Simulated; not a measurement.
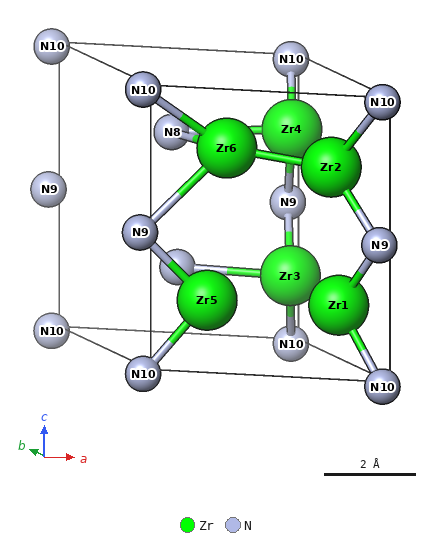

Fig. 1: The structure as given in the input (ball-and-stick view of the cell of the calculation, seen slightly off an axis; atoms are numbered from 1 in the order of the input).

# Zr3N2: geometry relaxation (part 1 of 2)

The run: geometry relaxation of Zr3N2 (10 atoms in the cell). Method and program: DFT PBE, scalar-relativistic, plane waves, PAW.

The structure was made by a generator, so it may or may not be a known phase. The run did not end well. Figures and captions count atoms from 1; the log counts them from 0 in places.

## Input
```yaml
crystal:
  lattice:
    - [5.329601289, -0.0048732955, -0.0704024023]
    - [-2.6690210422, 4.6302963497, -0.0014814911]
    - [-0.086855647, -0.0522566002, 6.3894487032]
  atoms:
    - { symbol: Zr, position: [0.8440051816, 0.1519175626, 0.2408867022] }
    - { symbol: Zr, position: [0.8228020786, 0.1785768878, 0.7213472627] }
    - { symbol: Zr, position: [0.8373548077, 0.6633891551, 0.2670177726] }
    - { symbol: Zr, position: [0.868141555, 0.7275529743, 0.7731624682] }
    - { symbol: Zr, position: [0.2634091318, 0.0714161337, 0.2444868931] }
    - { symbol: Zr, position: [0.3897075766, 0.1867699738, 0.767689185] }
    - { symbol: "N", position: [0.3761783508, 0.6907055886, 0.2725565018] }
    - { symbol: "N", position: [0.3408067584, 0.6625805815, 0.7499910183] }
    - { symbol: "N", position: [-0.044917097, -0.0012938278, 0.4799870367] }
    - { symbol: "N", position: [-0.0308216769, 0.0017183037, 0.9828751593] }
basis:
  ecutwfc: 420
kpoints:
  mp_grid: { grid: [6, 6, 4] }
hamiltonian:
  xc: pbe
scf:
  occupations: { method: gaussian, width: 0.2 }
  lower_state_search: "off"
output:
  forces: true
  stress: true
  eigenvalues: true
relax:
  adjacent_minimum: "off"
  f_tol: 0.025
  max_steps: 60
  cell: { stress_tol: 0.25 }
```

Hardware: 1 thread of Intel Xeon @ 2.50GHz (Skylake/Cascade Lake), 32 GiB of memory available, shared host.

Launch command:
```bash
dft run input.yaml --threads 1 --pin off --max-ram 2560MiB --backend cpu --events-out ev --progress --plain --runs-dir out
```

## Log
```
Engine: dft, x86_64-unknown-linux-gnu
Pseudopotentials: kind: paw
Pseudopotential: Zr, paw, valence charge 12, recommended cutoff 420 eV (normal), Zr.paw
Pseudopotential: N, paw, valence charge 5, recommended cutoff 420 eV (normal), N.paw
Functional definition: PBE
  parameter kappa = 0.804
  parameter beta = 0.06672455060314922
  exchange = pbe_x(kappa = kappa, mu = beta*pi^2/3)
  correlation = pbe_c(beta = beta)
Crystal: 10 atoms, lattice volume = 157.555 Å³
Basis set: ecut = 420 eV, 3059 PW (Γ), exchange–correlation on 72×72×90 points (8 copies of the dense FFT grid, shifted against one another)
Bands: 56, of which v1, the nominal top of the filled ones, is band 46 counted from 1 (45 counted from 0)
Symmetry: 1 space group operations
Space group: P1 (ITA 1), of the structure as read, at distance tolerance 5.4e-5 Å
k-points: 76 of 144 (time reversal used)
Non-local potential: Zr, projectors of the file, l = 0: 3, l = 1: 2, l = 2: 2, l = 3: 2
Non-local potential: N, projectors of the file, l = 0: 2, l = 1: 2, l = 2: 1
PAW form: soft (Blöchl's): semilocal exchange-correlation on the pseudo side does not see the compensation charge
PAW one-centre angular grid: Zr, 590 points (default); XC on 64 Gauss nodes
PAW one-centre angular grid: N, 110 points (default); XC on 64 Gauss nodes
Initial density: superposition of atomic densities (neutral atoms: chi_scale 0, normalization atom), corrected by the library's trained network
Initial wavefunctions: pseudopotential atomic-orbital guess
Functional: x = pbe(κ = 0.804, μ = 0.2195149727645171), c = pbe(β = 0.06672455060314922)
SCF iter   1: F=—  HF=-26633.251765 eV  |F-HF|=—  |Δ(HF+E_count)|=         —  Δρ=1.08e-2  dr2=2.01e-1  ethr=1.77e-3  ⟨swp⟩=4.7  Hψ=15995  notcnv=0
preconditioner: auto → Kerker (q_TF=auto, 2.494 Å⁻¹)  [metal: Δε(μ)=0.006 eV  Ē_g=6.462 eV  σ=0.200 eV  W_gap=0.02  n_scr=40 (ndim 8)  ℏωp=19.6 eV  f_vac=0.000  D(μ)=7.31/eV (n_scr^D=64)]
SCF iter   2: F=—  HF=-26633.238376 eV  |F-HF|=—  |Δ(HF+E_count)|=   1.34e-2  Δρ=5.90e-3  dr2=5.95e-2  ethr=2.18e-4  ⟨swp⟩=1.0  Hψ=4940  notcnv=0
SCF iter   3: F=—  HF=-26633.234366 eV  |F-HF|=—  |Δ(HF+E_count)|=   4.01e-3  Δρ=9.20e-4  dr2=1.65e-3  ethr=6.46e-5  ⟨swp⟩=2.2  Hψ=5132  notcnv=0
SCF iter   4: F=—  HF=-26633.234441 eV  |F-HF|=—  |Δ(HF+E_count)|=   7.49e-5  Δρ=2.48e-4  dr2=1.32e-4  ethr=1.79e-6  ⟨swp⟩=2.0  Hψ=5444  notcnv=0
SCF iter   5: F=—  HF=-26633.234453 eV  |F-HF|=—  |Δ(HF+E_count)|=   1.21e-5  Δρ=8.69e-5  dr2=1.45e-5  ethr=1.43e-7  ⟨swp⟩=2.0  Hψ=5574  notcnv=0
SCF iter   6: F=—  HF=-26633.234451 eV  |F-HF|=—  |Δ(HF+E_count)|=   1.59e-6  Δρ=2.82e-5  dr2=1.87e-6  ethr=1.58e-8  ⟨swp⟩=2.0  Hψ=5882  notcnv=0
SCF iter   7: F=—  HF=-26633.234451 eV  |F-HF|=—  |Δ(HF+E_count)|=   3.47e-7  Δρ=8.90e-6  dr2=2.12e-7  ethr=2.04e-9  ⟨swp⟩=2.0  Hψ=5754  notcnv=0
SCF iter   8: F=-26633.234451 eV  HF=-26633.234451 eV  |F-HF|=5.13e-9  |Δ(HF+E_count)|=   3.02e-8  Δρ=2.97e-6  dr2=2.13e-8  ethr=1.09e-10  ⟨swp⟩=11.1  Hψ=15763  notcnv=0
SCF 1 converged in 8 iterations: F = -26633.234451 eV  dr2 = 2.13e-8
  greatest PAW one-centre occupation: 0.996 electrons in one spin orbital (limit 2), on the Zr atom at site 4 (counted from 0), in its partial waves of l = 0
relax step   1: F+E_penalty+E_count = -26633.23445148 eV  Δ(F+E_penalty+E_count) = +0.000e0 eV  max|allowed force component| = 9.301e0 eV/Å  Δτ_max = 0.0000 Å  P = +20.875 GPa  Ω = 157.555 Å³  (8 SCF iters, dr2 threshold 1.00e-7 eV, accepted)
Crystal: 10 atoms, lattice volume = 162.523 Å³
Basis set: ecut = 420 eV, 3161 PW (Γ), exchange–correlation on 72×72×90 points (8 copies of the dense FFT grid, shifted against one another)
Initial density: handed on by an earlier stage of this run
Initial wavefunctions: those handed on with the density
SCF iter   1: F=—  HF=-26637.830257 eV  |F-HF|=—  |Δ(HF+E_count)|=         —  Δρ=3.23e-2  dr2=3.42e0  ethr=3.10e-3  ⟨swp⟩=8.2  Hψ=18423  notcnv=0
preconditioner: auto → Kerker (q_TF=auto, 2.481 Å⁻¹)  [metal: Δε(μ)=0.006 eV  Ē_g=6.239 eV  σ=0.200 eV  W_gap=0.02  n_scr=40 (ndim 8)  ℏωp=19.3 eV  f_vac=0.000  D(μ)=6.55/eV (n_scr^D=56)]
SCF iter   2: F=—  HF=-26637.337804 eV  |F-HF|=—  |Δ(HF+E_count)|=   4.92e-1  Δρ=1.51e-2  dr2=9.26e-1  ethr=3.10e-3  ⟨swp⟩=1.5  Hψ=5246  notcnv=0  defer=22
SCF iter   3: F=—  HF=-26637.133067 eV  |F-HF|=—  |Δ(HF+E_count)|=   2.05e-1  Δρ=3.29e-3  dr2=4.56e-2  ethr=1.01e-3  ⟨swp⟩=2.0  Hψ=6129  notcnv=0  defer=22
SCF iter   4: F=—  HF=-26637.123748 eV  |F-HF|=—  |Δ(HF+E_count)|=   9.32e-3  Δρ=1.06e-3  dr2=2.54e-3  ethr=4.96e-5  ⟨swp⟩=2.0  Hψ=6451  notcnv=0  defer=153
SCF iter   5: F=—  HF=-26637.123407 eV  |F-HF|=—  |Δ(HF+E_count)|=   3.40e-4  Δρ=3.20e-4  dr2=3.58e-4  ethr=2.76e-6  ⟨swp⟩=2.1  Hψ=5679  notcnv=0  defer=155
SCF iter   6: F=—  HF=-26637.123380 eV  |F-HF|=—  |Δ(HF+E_count)|=   2.73e-5  Δρ=8.92e-5  dr2=3.35e-5  ethr=3.89e-7  ⟨swp⟩=2.0  Hψ=5500  notcnv=0  defer=155
SCF iter   7: F=—  HF=-26637.123380 eV  |F-HF|=—  |Δ(HF+E_count)|=   6.58e-7  Δρ=3.00e-5  dr2=3.27e-6  ethr=3.65e-8  ⟨swp⟩=2.0  Hψ=5261  notcnv=0  defer=155
SCF iter   8: F=-26637.123380 eV  HF=-26637.123380 eV  |F-HF|=1.44e-7  |Δ(HF+E_count)|=   1.95e-8  Δρ=1.02e-5  dr2=3.70e-7  ethr=1.09e-9  ⟨swp⟩=12.2  Hψ=17650  notcnv=0
SCF 2 converged in 8 iterations: F = -26637.123380 eV  dr2 = 3.70e-7
relax step   2: F+E_penalty+E_count = -26637.12338030 eV  Δ(F+E_penalty+E_count) = -3.889e0 eV  max|allowed force component| = 2.396e0 eV/Å  Δτ_max = 0.1946 Å  P = +7.717 GPa  Ω = 162.523 Å³  energy of the carried Pulay correction = -8.160e-3 eV  (8 SCF iters, dr2 threshold 1.00e-6 eV, accepted)
Crystal: 10 atoms, lattice volume = 165.494 Å³
Basis set: ecut = 420 eV, 3221 PW (Γ), exchange–correlation on 72×72×90 points (8 copies of the dense FFT grid, shifted against one another)
iter 1 solved again at ethr=1.10e-3 eV; its pass at ethr=3.10e-3 eV (dr2=1.02e0 eV) is discarded
SCF iter   1: F=—  HF=-26639.016562 eV  |F-HF|=—  |Δ(HF+E_count)|=         —  Δρ=2.07e-2  dr2=1.02e0  ethr=1.10e-3  ⟨swp⟩=1.0  Hψ=23379  notcnv=0
preconditioner: auto → Kerker (q_TF=auto, 2.474 Å⁻¹)  [metal: Δε(μ)=0.007 eV  Ē_g=6.332 eV  σ=0.200 eV  W_gap=0.02  n_scr=42 (ndim 8)  ℏωp=19.1 eV  f_vac=0.000  D(μ)=6.11/eV (n_scr^D=50)]
SCF iter   2: F=—  HF=-26638.902311 eV  |F-HF|=—  |Δ(HF+E_count)|=   1.14e-1  Δρ=9.98e-3  dr2=2.49e-1  ethr=1.10e-3  ⟨swp⟩=2.0  Hψ=4479  notcnv=0
SCF iter   3: F=—  HF=-26638.863906 eV  |F-HF|=—  |Δ(HF+E_count)|=   3.84e-2  Δρ=1.91e-3  dr2=1.31e-2  ethr=2.70e-4  ⟨swp⟩=2.0  Hψ=5220  notcnv=0
SCF iter   4: F=—  HF=-26638.861737 eV  |F-HF|=—  |Δ(HF+E_count)|=   2.17e-3  Δρ=4.99e-4  dr2=7.85e-4  ethr=1.43e-5  ⟨swp⟩=2.0  Hψ=5764  notcnv=0
SCF iter   5: F=—  HF=-26638.861671 eV  |F-HF|=—  |Δ(HF+E_count)|=   6.68e-5  Δρ=1.96e-4  dr2=1.31e-4  ethr=8.53e-7  ⟨swp⟩=2.0  Hψ=5842  notcnv=0
SCF iter   6: F=—  HF=-26638.861664 eV  |F-HF|=—  |Δ(HF+E_count)|=   6.69e-6  Δρ=6.90e-5  dr2=1.22e-5  ethr=1.42e-7  ⟨swp⟩=2.0  Hψ=5797  notcnv=0
SCF iter   7: F=—  HF=-26638.861664 eV  |F-HF|=—  |Δ(HF+E_count)|=   6.56e-8  Δρ=1.94e-5  dr2=1.63e-6  ethr=1.33e-8  ⟨swp⟩=2.0  Hψ=5826  notcnv=0
SCF iter   8: F=-26638.861664 eV  HF=-26638.861664 eV  |F-HF|=5.49e-8  |Δ(HF+E_count)|=   2.36e-8  Δρ=6.64e-6  dr2=1.74e-7  ethr=1.09e-9  ⟨swp⟩=10.1  Hψ=16559  notcnv=0
SCF 3 converged in 8 iterations: F = -26638.861664 eV  dr2 = 1.74e-7
relax step   3: F+E_penalty+E_count = -26638.86166403 eV  Δ(F+E_penalty+E_count) = -1.738e0 eV  max|allowed force component| = 2.425e0 eV/Å  Δτ_max = 0.2000 Å  P = +4.420 GPa  Ω = 165.494 Å³  energy of the carried Pulay correction = -1.292e-2 eV  (8 SCF iters, dr2 threshold 1.00e-6 eV, accepted)
Crystal: 10 atoms, lattice volume = 167.858 Å³
Basis set: ecut = 420 eV, 3259 PW (Γ), exchange–correlation on 72×72×90 points (8 copies of the dense FFT grid, shifted against one another)
iter 1 solved again at ethr=1.14e-3 eV; its pass at ethr=3.10e-3 eV (dr2=1.05e0 eV) is discarded
SCF iter   1: F=—  HF=-26640.648284 eV  |F-HF|=—  |Δ(HF+E_count)|=         —  Δρ=2.25e-2  dr2=1.05e0  ethr=1.14e-3  ⟨swp⟩=1.0  Hψ=23100  notcnv=0
preconditioner: auto → Kerker (q_TF=auto, 2.468 Å⁻¹)  [metal: Δε(μ)=0.007 eV  Ē_g=6.379 eV  σ=0.200 eV  W_gap=0.02  n_scr=44 (ndim 8)  ℏωp=19.0 eV  f_vac=0.000  D(μ)=6.59/eV (n_scr^D=54)]
SCF iter   2: F=—  HF=-26640.516735 eV  |F-HF|=—  |Δ(HF+E_count)|=   1.32e-1  Δρ=9.78e-3  dr2=1.93e-1  ethr=1.14e-3  ⟨swp⟩=2.0  Hψ=5115  notcnv=0
SCF iter   3: F=—  HF=-26640.490490 eV  |F-HF|=—  |Δ(HF+E_count)|=   2.62e-2  Δρ=2.33e-3  dr2=1.18e-2  ethr=2.10e-4  ⟨swp⟩=2.0  Hψ=5364  notcnv=0
SCF iter   4: F=—  HF=-26640.488922 eV  |F-HF|=—  |Δ(HF+E_count)|=   1.57e-3  Δρ=4.13e-4  dr2=4.59e-4  ethr=1.28e-5  ⟨swp⟩=2.0  Hψ=5662  notcnv=0
SCF iter   5: F=—  HF=-26640.488887 eV  |F-HF|=—  |Δ(HF+E_count)|=   3.46e-5  Δρ=1.27e-4  dr2=4.68e-5  ethr=4.99e-7  ⟨swp⟩=2.0  Hψ=5273  notcnv=0
SCF iter   6: F=—  HF=-26640.488886 eV  |F-HF|=—  |Δ(HF+E_count)|=   1.07e-6  Δρ=4.73e-5  dr2=5.83e-6  ethr=5.09e-8  ⟨swp⟩=2.0  Hψ=5580  notcnv=0
SCF iter   7: F=-26640.488887 eV  HF=-26640.488887 eV  |F-HF|=1.64e-7  |Δ(HF+E_count)|=   6.03e-7  Δρ=1.61e-5  dr2=7.38e-7  ethr=1.09e-9  ⟨swp⟩=10.4  Hψ=17740  notcnv=0
SCF 4 converged in 7 iterations: F = -26640.488887 eV  dr2 = 7.38e-7
relax step   4: F+E_penalty+E_count = -26640.48888673 eV  Δ(F+E_penalty+E_count) = -1.627e0 eV  max|allowed force component| = 2.216e0 eV/Å  Δτ_max = 0.1945 Å  P = +3.114 GPa  Ω = 167.858 Å³  energy of the carried Pulay correction = -1.665e-2 eV  (7 SCF iters, dr2 threshold 1.00e-6 eV, accepted)
Crystal: 10 atoms, lattice volume = 169.156 Å³
Basis set: ecut = 420 eV, 3315 PW (Γ), exchange–correlation on 72×72×90 points (8 copies of the dense FFT grid, shifted against one another)
iter 1 solved again at ethr=2.31e-3 eV; its pass at ethr=3.10e-3 eV (dr2=2.12e0 eV) is discarded
SCF iter   1: F=—  HF=-26642.302263 eV  |F-HF|=—  |Δ(HF+E_count)|=         —  Δρ=2.96e-2  dr2=2.12e0  ethr=2.31e-3  ⟨swp⟩=1.0  Hψ=23022  notcnv=0
preconditioner: auto → Kerker (q_TF=auto, 2.465 Å⁻¹)  [metal: Δε(μ)=0.006 eV  Ē_g=6.544 eV  σ=0.200 eV  W_gap=0.02  n_scr=44 (ndim 8)  ℏωp=18.9 eV  f_vac=0.000  D(μ)=6.59/eV (n_scr^D=54)]
SCF iter   2: F=—  HF=-26642.011747 eV  |F-HF|=—  |Δ(HF+E_count)|=   2.91e-1  Δρ=1.19e-2  dr2=1.91e-1  ethr=2.30e-3  ⟨swp⟩=2.0  Hψ=6537  notcnv=0
SCF iter   3: F=—  HF=-26641.989920 eV  |F-HF|=—  |Δ(HF+E_count)|=   2.18e-2  Δρ=6.14e-3  dr2=5.90e-2  ethr=2.07e-4  ⟨swp⟩=1.5  Hψ=4979  notcnv=0  defer=1
SCF iter   4: F=—  HF=-26641.982122 eV  |F-HF|=—  |Δ(HF+E_count)|=   7.80e-3  Δρ=9.36e-4  dr2=2.32e-3  ethr=6.41e-5  ⟨swp⟩=2.4  Hψ=6287  notcnv=0  defer=1
SCF iter   5: F=—  HF=-26641.981864 eV  |F-HF|=—  |Δ(HF+E_count)|=   2.58e-4  Δρ=3.22e-4  dr2=2.96e-4  ethr=2.52e-6  ⟨swp⟩=2.0  Hψ=5548  notcnv=0  defer=1
SCF iter   6: F=—  HF=-26641.981828 eV  |F-HF|=—  |Δ(HF+E_count)|=   3.56e-5  Δρ=1.10e-4  dr2=3.70e-5  ethr=3.21e-7  ⟨swp⟩=2.0  Hψ=5723  notcnv=0  defer=1
SCF iter   7: F=—  HF=-26641.981827 eV  |F-HF|=—  |Δ(HF+E_count)|=   7.41e-7  Δρ=3.61e-5  dr2=3.55e-6  ethr=4.02e-8  ⟨swp⟩=2.0  Hψ=5419  notcnv=0  defer=1
SCF iter   8: F=-26641.981828 eV  HF=-26641.981828 eV  |F-HF|=7.91e-8  |Δ(HF+E_count)|=   5.12e-7  Δρ=1.29e-5  dr2=3.87e-7  ethr=1.09e-9  ⟨swp⟩=10.5  Hψ=17506  notcnv=0
SCF 5 converged in 8 iterations: F = -26641.981828 eV  dr2 = 3.87e-7
  greatest PAW one-centre occupation: 0.996 electrons in one spin orbital (limit 2), on the Zr atom at site 3 (counted from 0), in its partial waves of l = 0
relax step   5: F+E_penalty+E_count = -26641.98182775 eV  Δ(F+E_penalty+E_count) = -1.493e0 eV  max|allowed force component| = 2.678e0 eV/Å  Δτ_max = 0.1950 Å  P = +4.419 GPa  Ω = 169.156 Å³  energy of the carried Pulay correction = -1.867e-2 eV  (8 SCF iters, dr2 threshold 1.00e-6 eV, accepted)
Crystal: 10 atoms, lattice volume = 167.995 Å³
Basis set: ecut = 420 eV, 3277 PW (Γ), exchange–correlation on 72×72×90 points (8 copies of the dense FFT grid, shifted against one another)
iter 1 solved again at ethr=2.37e-3 eV; its pass at ethr=3.10e-3 eV (dr2=2.18e0 eV) is discarded
```

Run time: the PBE cell relaxation behind this (10 atoms in its input) was stopped at its time limit after 8.3 min of wall time on one thread of Intel Xeon Platinum 8259CL (Skylake/Cascade Lake). The machine was shared, and the program was a development build.
